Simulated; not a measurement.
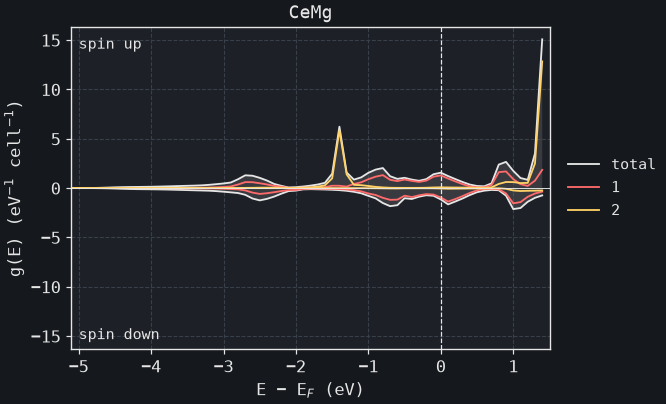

Density of states. Energies are counted from the Fermi level. The partial curves are projected on Löwdin-orthogonalised atomic shells. Spin-down states are drawn negative.

Structure: CeMg, space group Pm-3m, 2 atoms in the cell, CsCl type.

Method: DFT PBEsol+U by linear response, scalar-relativistic, plane waves, PAW, spin-polarised, 6×6×6 k mesh.

Question: Assign each number in the legend. The candidates: Ce 4f, Ce 5d.

Answer: 1 is Ce 5d; 2 is Ce 4f.

Question: Metal or insulator, and how many states lie at the Fermi level?

Answer: It is a metal. The density of states at the Fermi level is about 2.3 per eV and cell (mean within 0.25 eV), or 1.2 per atom.

The run may have settled in a state above the lowest, so this need not be the ground state.

The run behind this (2 atoms in its input) took 16 s on 4 threads of Arm Neoverse V2, with a peak memory of 0.53 GiB. The host was shared, so the time is rough. The program was a development build.
